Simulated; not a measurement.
# Electron bands of PtS₂

A single layer of PtS₂ with a hexagonal cell, 2.4 Å from its lowest to its highest nuclei, with a = 3.538 Å in the plane. The plot shows bands computed with PBEsol (a plane-wave cutoff of 420 eV and 6 × 6 × 1 k-points). Dots are the computed points. Zero is the top of the valence band.

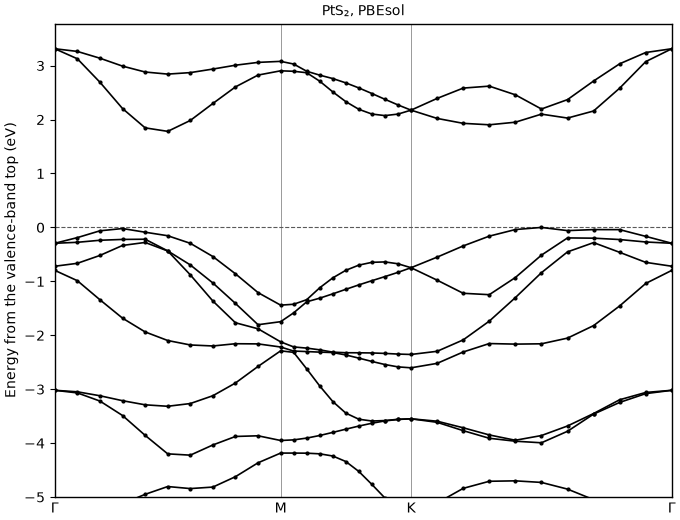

On the lines shown, the highest filled state is between K and Γ (about 50 % of the way from K), the lowest empty one between Γ and M (about 50 % of the way from Γ). That makes an indirect gap of 1.78 eV. Vertical transitions start at 1.94 eV, between Γ and M (about 40 % of the way from Γ). Gaps from PBEsol tend to fall short of measured ones, often by a third or more. Spin–orbit coupling is left out.

Cost of the run (SCF and bands, PBEsol, PtS2, 3 atoms, k-mesh 6×6×1, cutoff 420 eV): 2.5 s of wall time on 4 threads of Arm Neoverse V1, shared host.
